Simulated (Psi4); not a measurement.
# CHCuO (Cu(CO)H): B97-1/def2-TZVPPD (DKH3, density fitting)

What is the vertical singlet–triplet gap of CHCuO (Cu(CO)H) at B97-1/def2-TZVPPD (DKH3, density fitting)? 

The calculation is run with Psi4 1.11.

## (1) The molecule

CHCuO has 4 atoms, charge 0, and is taken as a singlet. As SMILES, `[H][Cu]<-[C-]#[O+]`. The shape comes from GFN2-xTB, which is rough for such elements, and wasn't checked as a minimum.

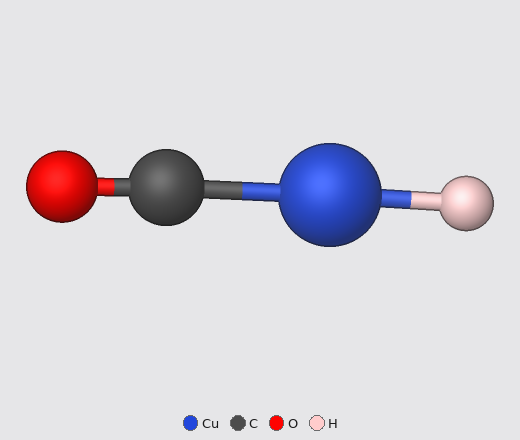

Viewed from a chosen angle; copper blue, carbon dark grey, oxygen red, hydrogen pink.

## (2) Energy and one-electron properties at B97-1/def2-TZVPPD (DKH3, density fitting)

job.dat reads:

```
memory 1600 MB

molecule {
  Cu    -0.014370     0.018700    -0.804770
  C     -0.004560     0.008270     0.981090
  O      0.032210    -0.031180     2.117060
  H     -0.013280     0.004200    -2.293380
  units angstrom
  no_reorient
  no_com
}

set globals {
  basis        def2-TZVPPD
  reference    rks
  scf_type     df
  relativistic dkh
  dkh_order    3
}

e, wfn = energy("b97-1", return_wfn=True)
oeprop(wfn, "MAYER_INDICES", "WIBERG_LOWDIN_INDICES")
print_variables()
```

Started as:

```bash
$ psi4 -n 1 job.dat job.out
```

job.out:

```text
[...]
  Running in c1 symmetry.
[...]
  Nuclear repulsion =  128.136591491432426
[...]
  Multiplicity = 1
[...]
  Nalpha       = 22
  Nbeta        = 22
[...]
    Number of basis functions: 161
[...]
   @DF-RKS iter   1: -1761.71655342681493    1.15687e+00   2.82036e-02 DIIS/ADIIS
[...]
   @DF-RKS iter  13: -1765.41379584268884   -1.81824e-08   1.26429e-07 DIIS
[...]
    Orbital Energies [Eh]
    ---------------------
    Doubly Occupied:
       1A   -326.042804     2A    -39.656881     3A    -34.390853
       4A    -34.384545     5A    -34.384542     6A    -19.293676
       7A    -10.353801     8A     -4.475612     9A     -2.898166
      10A     -2.884769    11A     -2.884765    12A     -1.205656
      13A     -0.627602    14A     -0.520524    15A     -0.515896
      16A     -0.515716    17A     -0.327276    18A     -0.327150
      19A     -0.325505    20A     -0.317706    21A     -0.317706
      22A     -0.256649
[...]
  @DF-RKS Final Energy: -1765.41379584268884
   => Energetics <=
    Nuclear Repulsion Energy =            128.1365914914324264
    One-Electron Energy =               -2707.5170313944390728
    Two-Electron Energy =                 878.7624489656656124
    DFT Exchange-Correlation Energy =     -64.7958049053476373
    Empirical Dispersion Energy =           0.0000000000000000
    VV10 Nonlocal Energy =                  0.0000000000000000
    Total Energy =                      -1765.4137958426890691
[...]
 Multipole Moments:
 ------------------------------------------------------------------------------------
     Multipole            Electronic (a.u.)      Nuclear  (a.u.)        Total (a.u.)
 ------------------------------------------------------------------------------------
 L = 1.  Multiply by 2.5417464519 to convert [e a0] to [Debye]
 Dipole X            :          0.3722180           -0.3773594           -0.0051414
 Dipole Y            :         -0.6396518            0.6551303            0.0154784
 Dipole Z            :          6.4787266           -5.3076549            1.1710717
 Magnitude           :                                                    1.1711853
[...]
```

It took 14 s on 1 thread of Intel Xeon 6975P-C (Granite Rapids), shared host; peak memory 0.64 GiB.

## (3) The triplet, same level

job.json reads:

```json
{
  "schema_name": "qcschema_input",
  "schema_version": 1,
  "molecule": {
    "schema_name": "qcschema_molecule",
    "schema_version": 2,
    "symbols": ["Cu", "C", "O", "H"],
    "geometry": [-0.02715536, 0.03533788, -1.52079489, -0.00861715, 0.01562804, 1.8539914, 0.06086808, -0.05892166, 4.00066359, -0.02509556, 0.00793685, -4.3338601],
    "molecular_charge": 0,
    "molecular_multiplicity": 3,
    "fix_com": true,
    "fix_orientation": true
  },
  "driver": "energy",
  "model": {
    "method": "b97-1",
    "basis": "def2-TZVPPD"
  },
  "keywords": {
    "reference": "uks",
    "scf_type": "df",
    "relativistic": "dkh",
    "dkh_order": 3,
    "scf_properties": ["MAYER_INDICES", "WIBERG_LOWDIN_INDICES"]
  }
}
```

Started as:

```bash
$ psi4 --qcschema job.json -n 1 --memory 1600MB
```

stdout:

```text
[...]
  Running in c1 symmetry.
[...]
  Nuclear repulsion =  128.136591616794163
[...]
  Multiplicity = 3
[...]
  Nalpha       = 23
  Nbeta        = 21
[...]
    Number of basis functions: 161
[...]
   @DF-UKS iter   1: -1761.60212003264246    1.27131e+00   2.80781e-02 DIIS/ADIIS
[...]
   @DF-UKS iter  15: -1765.29068986743141   -1.63142e-07   9.82113e-07 DIIS
[...]
   @S^2 Observed:                2.003151031E+00
[...]
    Orbital Energies [Eh]
    ---------------------
    Alpha Occupied:
       1A   -326.133854     2A    -39.759050     3A    -34.504200
       4A    -34.480129     5A    -34.476741     6A    -19.216693
       7A    -10.271713     8A     -4.586326     9A     -3.032984
      10A     -2.985679    11A     -2.980274    12A     -1.138401
      13A     -0.591323    14A     -0.512568    15A     -0.473572
      16A     -0.462835    17A     -0.424736    18A     -0.418919
      19A     -0.410377    20A     -0.408433    21A     -0.406419
      22A     -0.340261    23A     -0.142037
    Alpha Virtual:
      24A     -0.075371    25A      0.009535    26A      0.009594
[...]
  @DF-UKS Final Energy: -1765.29068986743141
   => Energetics <=
    Nuclear Repulsion Energy =            128.1365916167941634
    One-Electron Energy =               -2705.7160362074810109
    Two-Electron Energy =                 877.0772228610292132
    DFT Exchange-Correlation Energy =     -64.7884681377735916
    Empirical Dispersion Energy =           0.0000000000000000
    VV10 Nonlocal Energy =                  0.0000000000000000
    Total Energy =                      -1765.2906898674311833
[...]
 Multipole Moments:
 ------------------------------------------------------------------------------------
     Multipole            Electronic (a.u.)      Nuclear  (a.u.)        Total (a.u.)
 ------------------------------------------------------------------------------------
 L = 1.  Multiply by 2.5417464519 to convert [e a0] to [Debye]
 Dipole X            :          0.3598988           -0.3773593           -0.0174605
 Dipole Y            :         -0.6368416            0.6551303            0.0182888
 Dipole Z            :          4.7320071           -5.3076548           -0.5756477
 Magnitude           :                                                    0.5762027
[...]
```

The result, in JSON:

```text
{
 "driver": "energy",
 "model": {
  "method": "b97-1",
  "basis": "def2-TZVPPD"
 },
 "success": true,
 "return_result": -1765.2906898674314,
 "properties": {
  "calcinfo_nbasis": 161,
  "calcinfo_nmo": 161,
  "calcinfo_nalpha": 23,
  "calcinfo_nbeta": 21,
  "calcinfo_natom": 4,
  "nuclear_repulsion_energy": 128.13659161679416,
  "return_energy": -1765.2906898674314,
  "scf_one_electron_energy": -2705.716036207481,
  "scf_two_electron_energy": 877.0772228610292,
  "scf_xc_energy": -64.78846813777359,
  "scf_dipole_moment": [-0.017460476623899324, 0.018288772821993593, -0.5756476610693158],
  "scf_total_energy": -1765.2906898674314,
  "scf_iterations": 15
 }
}
```

Wall time 21 s (1 thread of Intel Xeon 6975P-C (Granite Rapids), shared host); peak memory 0.64 GiB.

## (4) What came out

At B97-1/def2-TZVPPD (DKH3, density fitting):

```
                                        quantity           value
                           singlet: total energy  -1765.41380 Eh
                          singlet: dipole moment          2.98 D
                            singlet: HOMO energy        -6.98 eV
                            singlet: LUMO energy        -2.48 eV
                          singlet: HOMO–LUMO gap         4.50 eV
                           triplet: total energy  -1765.29069 Eh
                          triplet: dipole moment          1.46 D
     triplet: HOMO energy (highest over α and β)        -3.87 eV
                                   triplet: ⟨S²⟩           2.003
vertical energy of the triplet above the singlet        3.350 eV
```

What this shows: At this shape the triplet lies 3.35 eV (323 kJ/mol) above the singlet.
